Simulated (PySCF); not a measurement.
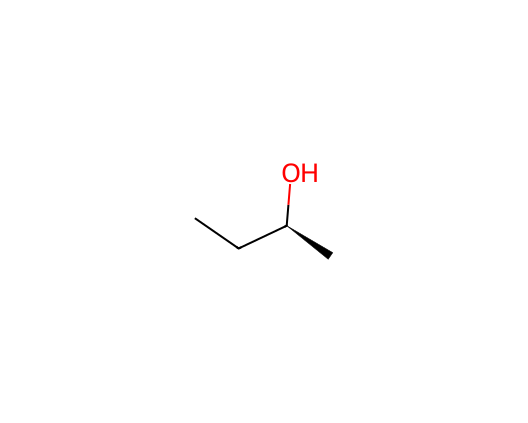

The drawing above gives the connectivity. Computed geometry: PBE0-D3(BJ)/def2-SVP optimisation. No frequency run is at hand to confirm it as a minimum.

What does the molecule look like in three dimensions?

Formula C₄H₁₀O. SMILES: `CC[C@H](C)O`. It has no ring. Among its groups: alcohol. The point group is C1. Coordination: 4 C tetrahedral; 1 O bent.

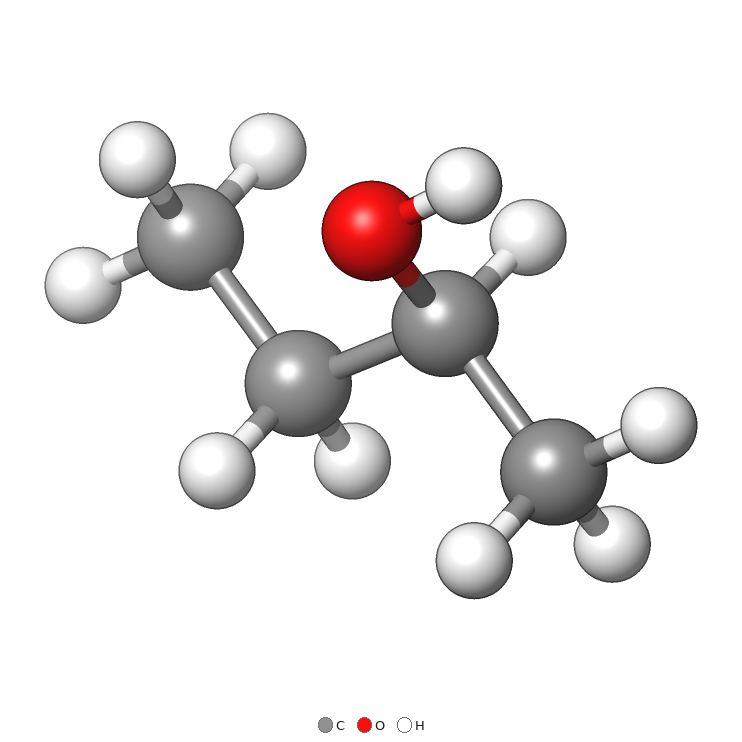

Run time: the PBE0-D3(BJ)/def2-SVP geometry optimisation behind this (15 atoms in its input) took 35 s (wall time) on one thread of AMD EPYC 7R13, with a peak memory of 0.51 GiB. The host was shared with other jobs, which can slow a run.
